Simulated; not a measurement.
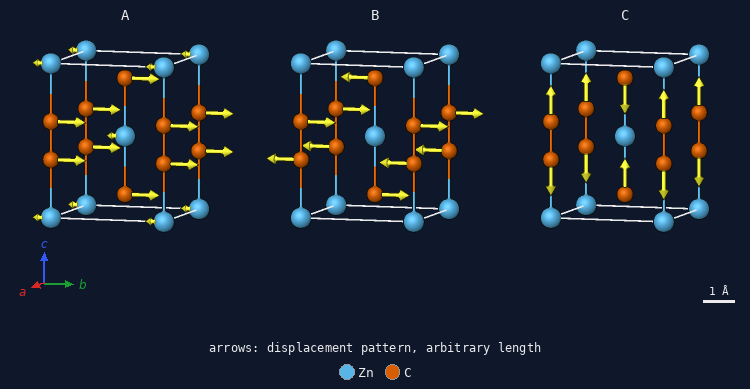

Three optical modes of solid ZnC2 (a generated structure) relaxed at 3 GPa at the zone centre, in no order (one member of each degenerate set). The yellow arrows are the displacements of the atoms (eigenvector over the root of the mass), of arbitrary overall length and sign. A ball-and-stick model of the conventional cell (2 times the calculation's cell), seen slightly off an axis. Lengths and directions refer to the drawn axes.

Theory: DFT PBEsol, scalar-relativistic, plane waves, PAW. (plane-wave cutoff 420 eV; k-point mesh 8 × 8 × 8; occupations fixed; target pressure 3 GPa; no spin polarisation)

Frequencies are those without the non-analytic (LO–TO) term.

Question: Rank the modes by frequency, softest first.

Answer: A (170i cm⁻¹), B (374 cm⁻¹), C (2013 cm⁻¹). A, E_u: The C sublattice moves against the Zn sublattice, along b; the C–Zn, C–C bond lengths don't change to first order, so for these it is a bending, tilting or sliding motion; the kinetic energy is shared as C 73 %, Zn 27 %. B, E_g: The Zn atoms stay at rest; all motion is along b; atoms of one kind move against one another, with no net shift of their sublattice; the C–Zn, C–C bond lengths don't change to first order, so for these it is a bending, tilting or sliding motion. C, A₁g: The Zn atoms stay at rest; all motion is along c; atoms of one kind move against one another, with no net shift of their sublattice; of the bonds it mainly stretches C–C.

Timing: the PBEsol phonon run behind this needed 55 s of wall time on one thread (processor not recorded). The program was a development build.
